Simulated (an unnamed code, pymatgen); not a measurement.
## Powder pattern of Co2Ge2Bi

Space group I4/mmm (no. 139), a = 4.1096 Å, c = 9.4810 Å.

```
site  atom    x    y       z
  2a    Bi    0    0       0
  4e    Ge  1/2  1/2  0.1327
  4d    Co    0  1/2     1/4
```

The structure is made up (other elements in a known structure type) and was relaxed with DFT (PBEsol) in that symmetry; it need not be stable.

Give the powder pattern for Cu Kα (mean) X-rays, λ = 1.54184 Å, 2θ from 10° to 80° (lines of intensity 2 or more; no thermal factor).

```csv
2θ (°),d (Å),I,hkl
18.719,4.7405,4.3,002
23.595,3.7706,28.3,101
30.769,2.9059,37.4,110
35.844,2.5052,100.0,103
36.260,2.4775,90.4,112
37.961,2.3702,6.7,004
44.071,2.0548,60.4,200
48.273,1.8853,2.2,202
50.589,1.8043,8.3,211
53.199,1.7218,24.7,105
58.056,1.5887,50.2,213
59.542,1.5526,7.2,204
64.090,1.4530,19.4,220
67.468,1.3882,20.2,116
71.487,1.3197,20.8,215
72.771,1.2996,7.2,310
75.666,1.2569,11.7,303
75.918,1.2533,20.7,312
75.970,1.2526,2.1,206
76.975,1.2387,3.4,224
```

The strongest lines are 103 at 35.84°, 112 at 36.26° and 200 at 44.07°. Calculated with pymatgen: kinematic powder X-ray diffraction, neutral independent atoms without anomalous dispersion, Lorentz-polarisation factor of an unpolarised beam without monochromator.

Intensity goes as |F|² × multiplicity × Lorentz-polarisation factor, with F = Σ f exp(−B s²) × Σ exp 2πi(hx + ky + lz) over the elements, s = sin θ/λ (f in electrons):

| hkl | s (Å⁻¹) | Bi: f·T × phase sum | Ge: f·T × phase sum | Co: f·T × phase sum | abs F | m | LP | I |
| --- | --- | --- | --- | --- | --- | --- | --- | --- |
| 103 | 0.200 | 70.27 × (2.00) | 25.60 × (3.21) | 21.12 × (0.00) | 222.7 | 8 | 18.4 | 100.0 |
| 204 | 0.322 | 60.75 × (2.00) | 21.39 × (-3.92) | 16.97 × (4.00) | 105.4 | 8 | 5.9 | 7.2 |
| 220 | 0.344 | 59.20 × (2.00) | 20.71 × (4.00) | 16.30 × (4.00) | 266.5 | 4 | 5.0 | 19.4 |

For 103, |F| is 68 % of what all atoms in phase would give; for 204 it is 38 %.

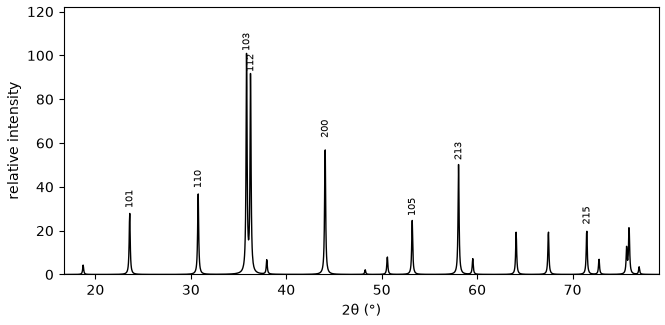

The lines, drawn with a common width; the strongest carry their indices.

Measured cost of the runs behind these results (Co2Ge2Bi), all on 4 threads of Arm Neoverse V2, shared host:

| program | run | level | atoms | k-mesh | cutoff | wall time |
| --- | --- | --- | --- | --- | --- | --- |
| pymatgen | X-ray powder pattern | – | – | – | – | 1.3 s |
| unnamed code | cell relaxation | PBEsol, spin-polarised | 5 | 10×10×10 | 420 eV | 2 min |

[Logs are printed without paths, hosts, clocks, repeated set-up lines and the standing remarks that a program may print on its own settings, such as how far it seeks lower states.]

[A formula made up here can match a known compound.]
